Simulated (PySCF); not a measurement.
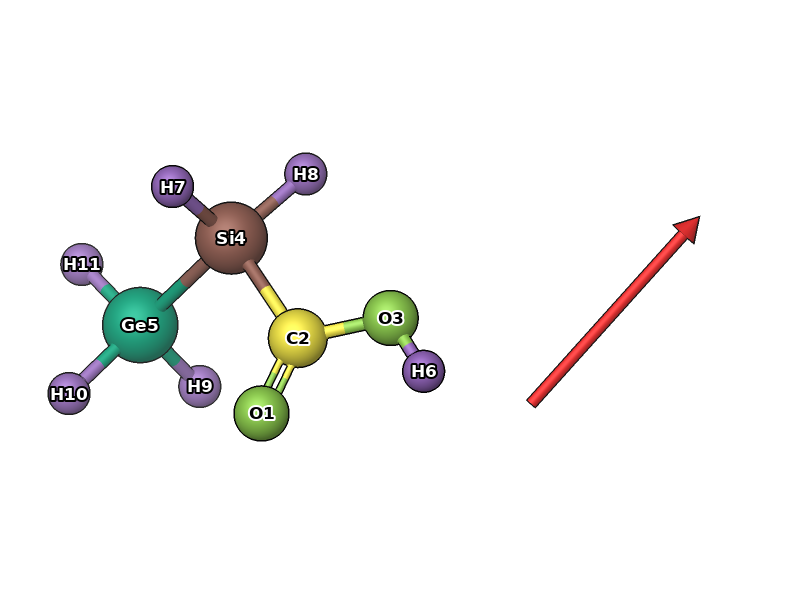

The arrow beside the molecule shows the direction of the dipole moment, from the negative to the positive end (its length means nothing). Geometry: an image of a reaction path computed with GFN2-xTB, not a minimum. Level of theory: PBE0/pcSseg-1, gas phase (PySCF 2.14.0).

### How large is the dipole moment?

1.61 D; it points from the side of H10 to the side of H8 (the outermost atoms at the two ends).

Time and hardware: the PBE0/pcSseg-1 NMR shielding run behind this (11 atoms in its input) took 13 s of wall time on one thread of Arm Neoverse V1, with a peak memory of 0.72 GiB. The host was shared with other jobs, which can slow a run.
